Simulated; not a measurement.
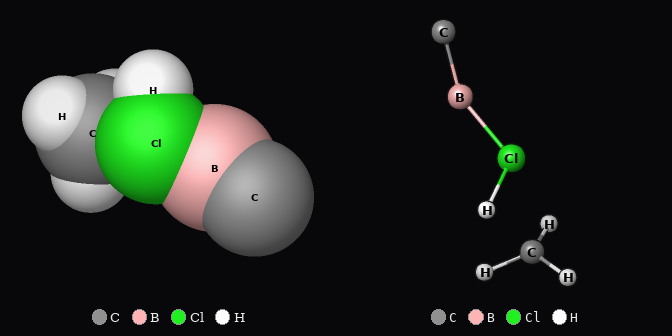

Both panels show the same species.

Computed geometry: PBE-D4/def2-SVP optimisation. No frequency run is at hand to confirm it as a minimum.

> Give the formula.

C₂H₄BCl, 8 atoms: 2 carbon, 4 hydrogen, 1 boron and 1 chlorine. Judged by distances it falls into 2 fragments: CH3, CHBCl.

> How many atoms are distinct by symmetry?

8: 1 C, 1 C, 1 B, 1 Cl, 1 H, 1 H, 1 H, 1 H.

> What is the point group of this geometry?

C1.

> How many bonds of each kind are drawn?

3 C–H, 1 C–B, 1 Cl–H, 1 B–Cl. Sticks follow a distance rule.

The run behind this (8 atoms in its input) took 37 s of wall time on 2 threads of Arm Neoverse V1. The host was shared, and the program was a development build.
